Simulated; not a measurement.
# Resistance against thickness: Au(111) / Pt(111) / Au(111)

Runs of an Au(111) / Pt(111) / Au(111), by PBE; each point is a run of its own. All parts share one lattice in the plane, so those that would have another are stretched or squeezed there. The atoms stand where they were built, without relaxation. Spin–orbit coupling is left out.

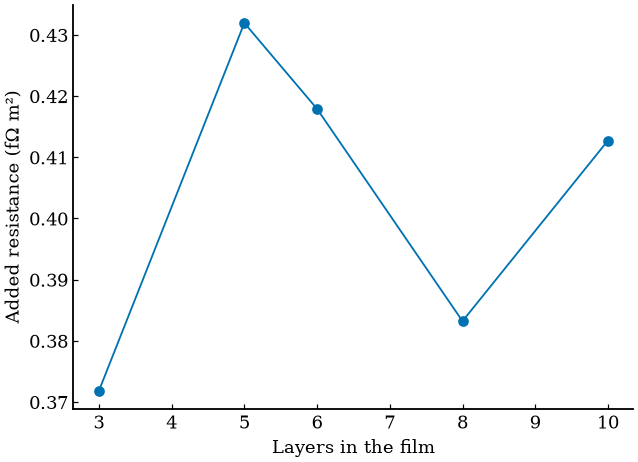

The resistance hardly depends on the thickness: it stays between 0.37 and 0.43 fΩ m². So it comes from the two interfaces rather than from the film itself. This is what the junction has beyond the resistance of the perfect lead, a small difference of large numbers; by the program's own error estimates single points can be off by 0.1 fΩ m².

| Layers in the film | Added resistance (fΩ m²) |
| --- | --- |
| 3 | 0.372 |
| 5 | 0.432 |
| 6 | 0.418 |
| 8 | 0.383 |
| 10 | 0.413 |

Values given without a source come from calculations.

Measured cost of this study's runs, whether or not they are used above (SCF and transmission, PBE, k-mesh 15×15×1, cutoff 420 eV), all on 4 threads of Arm Neoverse V2, shared host:

| formula | atoms | wall time |
| --- | --- | --- |
| Pt3Au8 | 11 | 3.7 min |
| Pt5Au8 | 13 | 2 min |
| Pt3Au4 | 14 | 2.3 min |
| PtAu | 16 | 2.6 min |
| Pt5Au4 | 18 | 74 s |
